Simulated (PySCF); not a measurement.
```xyz
7
charge 0, multiplicity 1
Si   -0.5452   -0.8260   -0.2571
Cl    1.2919   -1.5938    0.3146
H    -1.0368   -1.7161   -1.3299
H    -1.3872   -0.8526    0.9576
N    -0.5121    0.7665   -0.8536
H    -0.3665    1.5421   -0.2273
H    -0.1331    0.9603   -1.7667
```

What structure does this define?

Formula ClH₄NSi. The point group is Cs. Coordination, clear cases only: 1 Si tetrahedral.

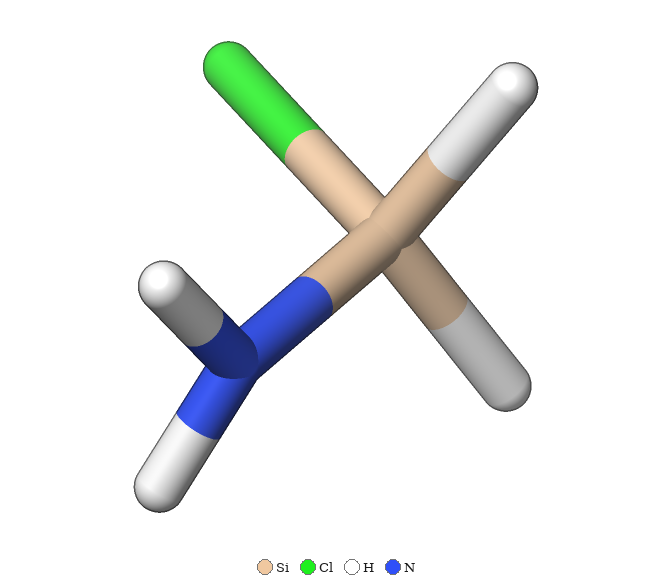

Source: calculation with PySCF.

The PBE0-D4/def2-TZVP vibrational analysis behind this (7 atoms in its input) needed 61 s (wall time) on 4 threads of AMD EPYC 7B13. The host was shared, so the time is rough.
